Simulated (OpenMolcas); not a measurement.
## Excited-state calculation, with input and output: NO₂ (charge −1) (part 1 of 3)

The run: excited-state calculation of NO₂ (nitrite), charge −1, SMILES O=N[O-]. Method and program: NEVPT2/def2-TZVP (OpenMolcas 26.06).

The geometry comes from this level: PBE0-D4/def2-TZVPD.

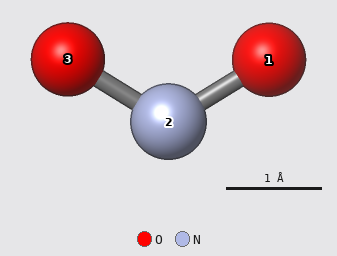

Figure 1. The input geometry (ball-and-stick view, seen on its broad side; atoms are numbered from 1 in the order of the input).

The input
```
>>> EXPORT MOLCAS_PRINT=2
&gateway
coord
3
angstrom
O        0.322840       0.992650       0.287620
N        0.325750      -0.245400       0.151990
O       -0.648590      -0.747260      -0.439610
basis
def2-TZVP
group
NoSym
ricd
&seward
&rasscf
fileorb
$CurrDir/step2.RasOrb
spin
1
nactel
2 0 0
inactive
11
ras2
2
ciroot
3 3 1
orblisting
Nothing
orbappear
Compact
&caspt2
pc-nevpt2
multistate
all
```

Hardware: 1 thread of Arm Neoverse V1, 24 GiB of memory available, shared host.

Launched with:
```bash
export MOLCAS_MEM=1860
pymolcas step7.input > step7.log
```

Log
```
--- Start Module: gateway ---

                                              &GATEWAY

                       available to each process: 1.9 GB of memory, 1 thread

++    Symmetry information:
      ---------------------

                    Character Table for C1

                             E
                    a        1  x, y, xy, Rz, z, xz, Ry, yz, Rx, I
--

++    Basis set information:
      ----------------------

      Basis set label: O.DEF2-TZVP.........

      Electronic valence basis set:
      ------------------
      Associated Effective Charge   8.000000 au
      Associated Actual Charge      8.000000 au
      Nuclear Model: Point charge

      Shell  nPrim  nBasis  Cartesian Spherical Contaminant
         s      11       5        X
         p       6       3        X
         d       2       2                 X
         f       1       1                 X

      Basis set label: N.DEF2-TZVP.........

      Electronic valence basis set:
      ------------------
      Associated Effective Charge   7.000000 au
      Associated Actual Charge      7.000000 au
      Nuclear Model: Point charge

      Shell  nPrim  nBasis  Cartesian Spherical Contaminant
         s      11       5        X
         p       6       3        X
         d       2       2                 X
         f       1       1                 X

      Basis set label: O.DEF2-TZVP.........

      Electronic valence basis set:
      ------------------
      Associated Effective Charge   8.000000 au
      Associated Actual Charge      8.000000 au
      Nuclear Model: Point charge

      Shell  nPrim  nBasis  Cartesian Spherical Contaminant
         s      11       5        X
         p       6       3        X
         d       2       2                 X
         f       1       1                 X
--

++    Molecular structure info:
      -------------------------

                    ************************************************
                    **** Cartesian Coordinates / bohr, angstrom ****
                    ************************************************

     Center  Label                x              y              z                     x              y              z
        1      O1               0.610079       1.875837       0.543523              0.322840       0.992650       0.287620
        2      N2               0.615578      -0.463739       0.287219              0.325750      -0.245400       0.151990
        3      O3              -1.225657      -1.412117      -0.830743             -0.648590      -0.747260      -0.439610

                    ***************************************
                    *    InterNuclear Distances / bohr    *
                    ***************************************

               1 O1            2 N2            3 O3
    1 O1       0.000000
    2 N2       2.353579        0.000000
    3 O3       4.008637        2.353595        0.000000

                    *******************************************
                    *    InterNuclear Distances / angstrom    *
                    *******************************************

               1 O1            2 N2            3 O3
    1 O1       0.000000
    2 N2       1.245460        0.000000
    3 O3       2.121279        1.245469        0.000000

                    **************************************
                    *    Valence Bond Angles / degree    *
                    **************************************
                          Atom centers                 Phi
                      1 O1       2 N2       3 O3       116.77
--

            Nuclear Potential Energy             63.55246369 au

--- Stop Module: gateway /rc=_RC_ALL_IS_WELL_ ---

--- Start Module: seward ---

                                              &SEWARD

                       available to each process: 1.9 GB of memory, 1 thread

               SEWARD will generate:
                  Multipole Moment integrals up to order  2
                  Kinetic Energy integrals
                  Nuclear Attraction integrals (point charge)
                  One-Electron Hamiltonian integrals
                  Velocity integrals
                  Orbital angular momentum around ( -0.0267   0.0201  -0.0124 )
                  Velocity quadrupole around ( -0.0267   0.0201  -0.0124 )
                  RI decomposed two-electron repulsion integrals stored Cholesky style
                   - acCD auxiliary basis
                   - CD Threshold:   1.00E-04

                   Integrals are discarded if absolute value <: 1.00E-14
                   Integral cutoff threshold is set to       <: 1.00E-16

            Nuclear Potential Energy             63.55246369 au

      Basis set specifications :
      Symmetry species         a
      Basis functions           93

--- Stop Module: seward /rc=_RC_ALL_IS_WELL_ ---
--- Module seward spent 1 second ---

--- Start Module: rasscf ---

                                              &RASSCF

                       available to each process: 1.9 GB of memory, 1 thread

      Header of the ONEINT file:
      --------------------------

      OrdInt status: non-squared

      Cartesian coordinates in angstrom:
      -----------------------------------------------------
      No.  Label        X            Y            Z
      -----------------------------------------------------
       1   O1         0.32284000   0.99265000   0.28762000
       2   N2         0.32575000  -0.24540000   0.15199000
       3   O3        -0.64859000  -0.74726000  -0.43961000
      -----------------------------------------------------
      Nuclear repulsion energy =   63.55246369

++    Wave function specifications:
      -----------------------------

      Number of closed shell electrons          22
      Number of electrons in active shells       2
      Max number of holes in RAS1 space          0
      Max nr of electrons in RAS3 space          0
      Number of inactive orbitals               11
      Number of active orbitals                  2
      Number of secondary orbitals              80
      Spin quantum number                      0.0
      State symmetry                             1
--

++    Orbital specifications:
      -----------------------

      Symmetry species                           1
                                                 a
      Frozen orbitals                            0
      Inactive orbitals                         11
      Active orbitals                            2
      RAS1 orbitals                              0
      RAS2 orbitals                              2
      RAS3 orbitals                              0
      Secondary orbitals                        80
      Deleted orbitals                           0
      Number of basis functions                 93
--

++    CI expansion specifications:
      ----------------------------

      Number of CSFs                             3
      Number of spin combinations                3
      Number of determinants                     4
      Number of root(s) required                 3
      Root chosen for geometry opt.              3
      CI roots used                              1     2     3
      weights                                0.333 0.333 0.333
      highest root included in the CI            3
      max. size of the explicit Hamiltonian      3
--

++    Optimization specifications:
      ----------------------------

      RASSCF algorithm: LK RI/DF
      Maximum number of macro iterations       200
      Maximum number of SX iterations          100
      Threshold for RASSCF energy            1.000E-08
      Threshold for max MO rotation          1.000E-01
      Threshold for max BLB element          1.000E-04
      Level shift parameter                  5.000E-01
      Make Quasi-Newton update
--

      The MO-coefficients are taken from the file:
      step2.RasOrb
      Title: RASSCF average (pseudo-natural) orbitals

      Total molecular charge   -1.00

      ************************************************************************************************************************
      *                                            Wave function control section                                             *
      ************************************************************************************************************************

                                         RASSCF iterations: Energy and convergence statistics
                                         ----------------------------------------------------

          iter iter root      energy       change     param      element    value   shift minimum  type update hh:mm:ss
 Nr of preliminary CI iterations:   1
        1   1    2    0  -204.02034021    0.00E+00  -6.53E-07   10  21 1  1.70E-06   0.20   0.00    SX    NO    0:00:00
        2   1    2    0  -204.02034021   -8.87E-12  -3.10E-07   10  21 1  6.50E-07   0.20   0.00    SX    NO    0:00:00
        3   1    2    0  -204.02034021   -9.66E-13  -1.36E-07   10  21 1  3.52E-07   0.20   0.00    SX    NO    0:00:00
        4   1    2    0  -204.02034021    1.42E-13  -1.27E-07   10  21 1  1.44E-07   0.20   0.00    SX    NO    0:00:00
      Convergence after  4 iterations
        5   1    2    0  -204.02034021   -9.09E-13  -1.27E-07    8  24 1  1.03E-07   0.20   0.00    SX    NO    0:00:00

      ************************************************************************************************************************
                                                      Wave function printout:
                       occupation of active orbitals, and spin coupling of open shells (u,d: Spin up or down)
      ************************************************************************************************************************

      Note: transformation to natural orbitals
      has been made, which may change the order of the CSFs.

      printout of CI-coefficients larger than  0.05 for root  1
      energy=    -204.160855
      conf/sym  11     Coeff  Weight
             1  20  -0.23713 0.05623
             2  ud   0.69535 0.48352
             3  02  -0.67842 0.46025

      printout of CI-coefficients larger than  0.05 for root  2
      energy=    -204.030404
      conf/sym  11     Coeff  Weight
             1  20   0.64513 0.41619
             2  ud  -0.40942 0.16762
             3  02  -0.64513 0.41619

      printout of CI-coefficients larger than  0.05 for root  3
      energy=    -203.869761
      conf/sym  11     Coeff  Weight
             1  20   0.72635 0.52758
             2  ud   0.59064 0.34886
             3  02   0.35151 0.12356

      Natural orbitals and occupation numbers for root  1
      sym 1:   0.013173   1.986827

      Natural orbitals and occupation numbers for root  2
      sym 1:   1.000000   1.000000

      Natural orbitals and occupation numbers for root  3
      sym 1:   1.986827   0.013173

      ************************************************************************************************************************
      *                                                    Final results                                                     *
      ************************************************************************************************************************

++    Final optimization conditions:
      ------------------------------

      Average CI energy                            -204.02034021
      RASSCF energy for state  3                   -203.86976120
      Super-CI energy                                -0.00000000
      RASSCF energy change                           -0.00000000
      Max change in MO coefficients              -8.902E-08
      Max non-diagonal density matrix element    -1.271E-07
      Maximum BLB matrix element                  1.030E-07
      (orbital pair   8,  24 in symmetry   1)
      Norm of electronic gradient            1.797E-01
--

      Final state energy(ies):
      ------------------------

::    RASSCF root number  1 Total energy:   -204.16085502
::    RASSCF root number  2 Total energy:   -204.03040442
::    RASSCF root number  3 Total energy:   -203.86976120
      Von Neumann Entropy (Root   1) =  0.05720

      Mulliken population analysis for root number:  1
      -----------------------------------------------

++    Molecular charges:
      ------------------

      Mulliken charges per centre
      ---------------------------

                O1      N2      O3
      Total    8.6093  6.7813  8.6093

      N-E     -0.6093  0.2187 -0.6093

      Total electronic charge=   24.000000

      Total            charge=   -1.000000
--

      Expectation values of various properties for root number:  1
      -----------------------------------------------------------

++    Molecular properties:
      ---------------------

      Charge (e):
                      =   -1.0000
      Dipole Moment (debye):
      Origin of the operator (angstrom)=   -0.0141    0.0106   -0.0066
                   X=  3.6964E-01               Y= -2.7839E-01               Z=  1.7248E-01           Total=  4.9385E-01
      Center of Charge (angstrom)
                     X=   -0.09106473               Y=    0.06858395               Z=   -0.04249101
      Quadrupole Moment (debye*angstrom):
      Origin of the operator (angstrom)=   -0.0141    0.0106   -0.0066
                  XX= -2.0573E+01              XY= -1.8798E+00              XZ= -2.1759E+00              YY= -2.3773E+01
                  YZ= -1.7852E+00              ZZ= -1.8391E+01
      In traceless form (debye*angstrom)
                  XX=  5.0903E-01              XY= -2.8197E+00              XZ= -3.2639E+00              YY= -4.2911E+00
                  YZ= -2.6778E+00              ZZ=  3.7820E+00
--

      Von Neumann Entropy (Root   2) =  1.00000

      Mulliken population analysis for root number:  2
      -----------------------------------------------

++    Molecular charges:
      ------------------

      Mulliken charges per centre
      ---------------------------

                O1      N2      O3
      Total    8.5520  6.8959  8.5520

      N-E     -0.5520  0.1041 -0.5520

      Total electronic charge=   24.000000

      Total            charge=   -1.000000
--

      Expectation values of various properties for root number:  2
      -----------------------------------------------------------

++    Molecular properties:
      ---------------------

      Charge (e):
                      =   -1.0000
      Dipole Moment (debye):
      Origin of the operator (angstrom)=   -0.0141    0.0106   -0.0066
                   X=  3.9818E-01               Y= -2.9989E-01               Z=  1.8579E-01           Total=  5.3198E-01
      Center of Charge (angstrom)
                     X=   -0.09700608               Y=    0.07305908               Z=   -0.04526323
      Quadrupole Moment (debye*angstrom):
      Origin of the operator (angstrom)=   -0.0141    0.0106   -0.0066
                  XX= -1.9819E+01              XY= -2.5808E+00              XZ= -1.2066E+00              YY= -2.3082E+01
                  YZ= -1.9668E+00              ZZ= -1.9027E+01
      In traceless form (debye*angstrom)
                  XX=  1.2355E+00              XY= -3.8712E+00              XZ= -1.8098E+00              YY= -3.6585E+00
                  YZ= -2.9502E+00              ZZ=  2.4230E+00
--

      Von Neumann Entropy (Root   3) =  0.05720

      Mulliken population analysis for root number:  3
      -----------------------------------------------

++    Molecular charges:
      ------------------

      Mulliken charges per centre
      ---------------------------

                O1      N2      O3
      Total    8.4947  7.0105  8.4947

      N-E     -0.4947 -0.0105 -0.4947

      Total electronic charge=   24.000000

      Total            charge=   -1.000000
--

      Expectation values of various properties for root number:  3
      -----------------------------------------------------------

++    Molecular properties:
      ---------------------

      Charge (e):
                      =   -1.0000
      Dipole Moment (debye):
      Origin of the operator (angstrom)=   -0.0141    0.0106   -0.0066
                   X=  4.2672E-01               Y= -3.2138E-01               Z=  1.9911E-01           Total=  5.7010E-01
      Center of Charge (angstrom)
                     X=   -0.10294744               Y=    0.07753421               Z=   -0.04803545
      Quadrupole Moment (debye*angstrom):
      Origin of the operator (angstrom)=   -0.0141    0.0106   -0.0066
                  XX= -1.9065E+01              XY= -3.2818E+00              XZ= -2.3719E-01              YY= -2.2390E+01
                  YZ= -2.1483E+00              ZZ= -1.9663E+01
      In traceless form (debye*angstrom)
                  XX=  1.9620E+00              XY= -4.9227E+00              XZ= -3.5578E-01              YY= -3.0259E+00
                  YZ= -3.2225E+00              ZZ=  1.0639E+00
--

      Average orbitals are written to the RASORB file
      Natural orbitals for root   1 are written to the RASORB.1 file
      Natural orbitals for root   2 are written to the RASORB.2 file
      Natural orbitals for root   3 are written to the RASORB.3 file
      Spin density orbitals for root   1 are written to the SPDORB.1 file
      Spin density orbitals for root   2 are written to the SPDORB.2 file
      Spin density orbitals for root   3 are written to the SPDORB.3 file

--- Stop Module: rasscf /rc=_RC_ALL_IS_WELL_ ---
           step7.SpdOrb.1 step7.SpdOrb.2 step7.SpdOrb.3 xmldump
--- Module rasscf spent 2 seconds ---

--- Start Module: caspt2 ---
```

Timing: the OpenMolcas run behind this (3 atoms in its input) needed 6.3 s of wall time on one thread of Arm Neoverse V1. The machine was shared with other jobs.
